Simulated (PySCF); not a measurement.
# Run report: C$_{6}$H$_{6}$F$_{2}$, excited-state calculation

The run: excited-state calculation of C$_{6}$H$_{6}$F$_{2}$. Method and program: TDDFT PBE0/def2-SVPD, vertical, gas phase, core orbitals frozen in the response (PySCF 2.14.0).

The geometry comes from this level: GFN2-xTB.

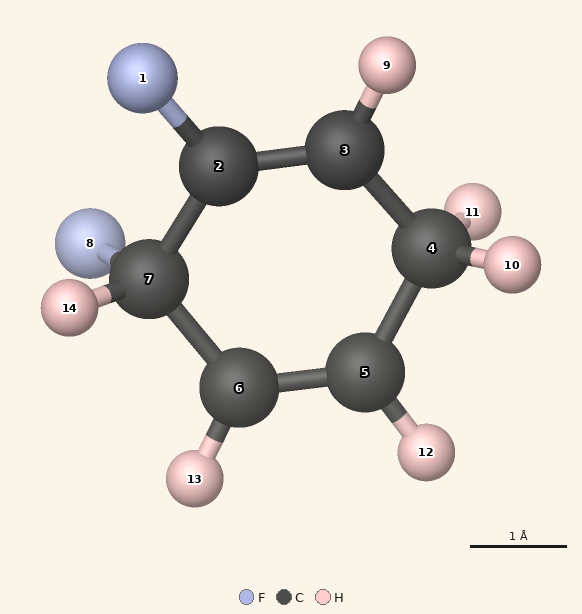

Fig. 1: The structure (ball-and-stick view, seen at a tilt; atoms are numbered from 1 in the order of the input). Bond lengths as drawn: C–C 1.32 to 1.50 Å, C–F 1.35 to 1.40 Å and C–H 1.08 to 1.10 Å.

The input
```
{"job": {"kind": "uv", "xc": "PBE0", "basis": "def2-SVPD", "nstates": 6, "ntriplets": 2}, "charge": 0, "multiplicity": 1}
F      0.404248     2.618885    -0.598105
C      0.177699     1.334380    -0.239661
C     -0.957508     0.987332     0.341841
C     -1.258732    -0.430203     0.694905
C     -0.291145    -1.393343     0.089718
C      0.834149    -1.031804    -0.504481
C      1.293582     0.393205    -0.568311
F      2.331744     0.564187     0.357112
H     -1.707999     1.733227     0.555338
H     -2.275637    -0.675224     0.372261
H     -1.245309    -0.548456     1.784934
H     -0.562951    -2.437453     0.150263
H      1.514540    -1.760248    -0.918753
H      1.742641     0.645044    -1.539226
```

The first line tells a small driver script what to run in PySCF; the rest is the geometry in Å.

Run as:
```bash
OMP_NUM_THREADS=1 python <driver script> task.json out
```

The program's output
```
coarse grid: 12408 points
cycle   1  E = -431.0004891929  dE =  1.175e+00  |g| = 6.015e-01  |ddm| = 7.263e+00
cycle   2  E = -430.9386326516  dE =  6.186e-02  |g| = 8.682e-01  |ddm| = 2.066e+00
cycle   3  E = -431.0686892208  dE = -1.301e-01  |g| = 8.647e-02  |ddm| = 1.110e+00
cycle   4  E = -431.0700794602  dE = -1.390e-03  |g| = 3.962e-02  |ddm| = 2.932e-01
cycle   5  E = -431.0704459251  dE = -3.665e-04  |g| = 1.110e-02  |ddm| = 1.133e-01
cycle   6  E = -431.0704691711  dE = -2.325e-05  |g| = 5.132e-03  |ddm| = 3.307e-02
cycle   7  E = -431.0704761195  dE = -6.948e-06  |g| = 4.838e-04  |ddm| = 1.331e-02
final grid: 122688 points
cycle   8  E = -431.1328202922  dE = -3.474e-05  |g| = 8.586e-03  |ddm| = 1.528e-01
cycle   9  E = -431.1328036883  dE =  1.660e-05  |g| = 1.289e-02  |ddm| = 4.819e-02
cycle  10  E = -431.1328366079  dE = -3.292e-05  |g| = 1.172e-03  |ddm| = 2.500e-02
cycle  11  E = -431.1328368857  dE = -2.778e-07  |g| = 2.962e-04  |ddm| = 2.377e-03
cycle  12  E = -431.1328369025  dE = -1.672e-08  |g| = 1.301e-04  |ddm| = 1.041e-03
cycle  13  E = -431.1328369065  dE = -4.062e-09  |g| = 3.905e-05  |ddm| = 3.297e-04
cycle  14  E = -431.1328369069  dE = -3.757e-10  |g| = 6.842e-06  |ddm| = 1.157e-04
```

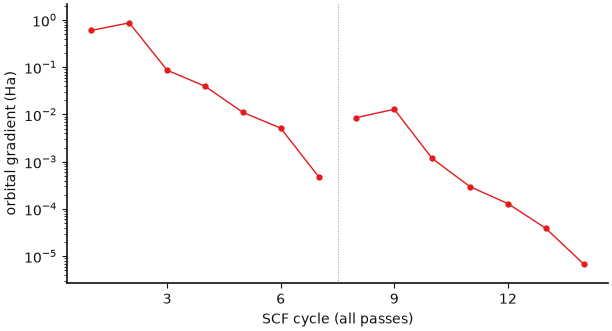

Fig. 2: Convergence of the self-consistent field: orbital gradient against the SCF cycle. The dotted line marks the change from a coarse to the final integration grid. The first 7 cycles use a coarse grid, the final grid takes over at cycle 8, and the field converges after 14 cycles in all.

```
converged SCF energy = -431.1328369069

Static polarisability (au): isotropic 67.951, principal 50.125 67.687 86.041

Singlet excitations
state   eV       nm        f      main configurations
  1   6.0642    204.5   0.03764   H->L 0.87, H->L+1 0.12
  2   6.5703    188.7   0.04048   H-1->L 0.72, H-1->L+1 0.23
  3   6.9247    179.0   0.03332   H->L+1 0.57, H-1->L+1 0.33
  4   7.1708    172.9   0.00097   H->L+2 0.92
  5   7.3595    168.5   0.00951   H-2->L 0.89
  6   7.4683    166.0   0.00824   H-1->L+2 0.91

Triplet excitations (Tamm-Dancoff, eV): 4.2823 4.3960
```

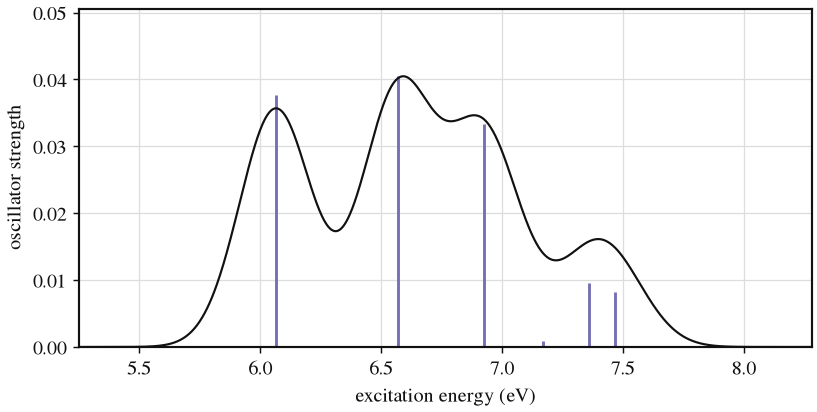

Fig. 3: Computed excitations as sticks (degenerate states added up, dark ones marked on the axis), with a Gaussian envelope of 0.35 eV full width at half maximum, scaled to the tallest. Of the 6 states the lowest lies at 6.06 eV (f = 0.038); the strongest line is at 6.57 eV, or 189 nm (f = 0.040).

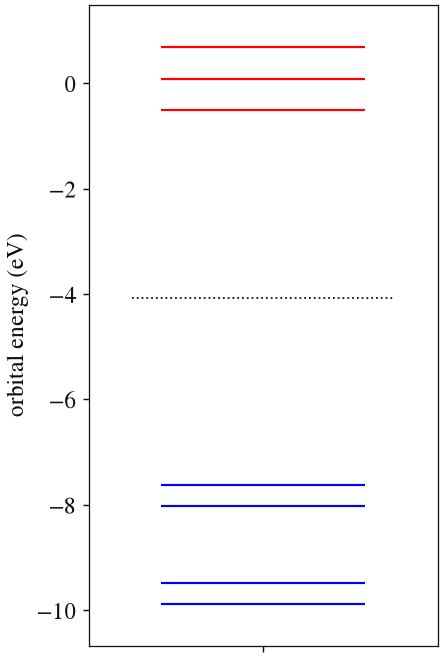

Fig. 4: Orbital energies near the frontier; the dotted line parts filled from empty levels, and levels within 0.02 eV of each other stand side by side. Highest filled −7.63 eV, lowest empty −0.51 eV, 7.12 eV apart.

Key numbers

- outcome: converged
- total energy: −431.132837 hartree
- HOMO: −7.63 eV
- LUMO: −0.51 eV
- dipole moment: 3.26 D
- mean polarisability: 67.95 a.u.
- lowest singlet excitation: 6.06 eV
- hardware: 1 CPU thread, shared host
- wall time: 26 s
- peak memory: 0.87 GiB

Hardware used: one thread of AMD EPYC 7B13. The machine was shared with other jobs.
